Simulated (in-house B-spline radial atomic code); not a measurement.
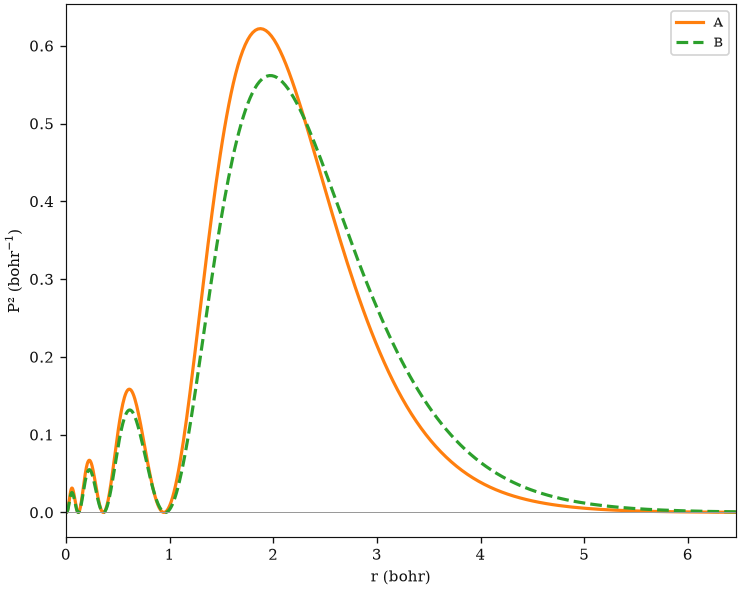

The I⁺ ion was computed in two configurations: [Kr] 4d10 5s2 5p4 (high spin); [Kr] 4d9 4f1 5s2 5p4 (high spin). All numbers are computed, not measured: scalar-relativistic (spin-free one-electron X2C) LDA (Slater, VWN5), spin-polarised, spherical fractional occupations, Fermi nucleus, basis-set limit (an in-house B-spline radial code). Radial functions and radii carry no picture-change correction.

The plot shows P² of the 5p up orbital in both runs.

Q: Which curve belongs to which run?

Answer: A is [Kr] 4d9 4f1 5s2 5p4 (high spin) (⟨r⟩ = 2.14 bohr, eigenvalue −21.6 eV); B is [Kr] 4d10 5s2 5p4 (high spin) (⟨r⟩ = 2.31 bohr, eigenvalue −16.1 eV). The orbital is smaller where the other electrons screen the nucleus less.

Cost: of two timed runs behind this, the shorter took 0.34 s of wall time and the longer 0.42 s, on one thread (processor not recorded).
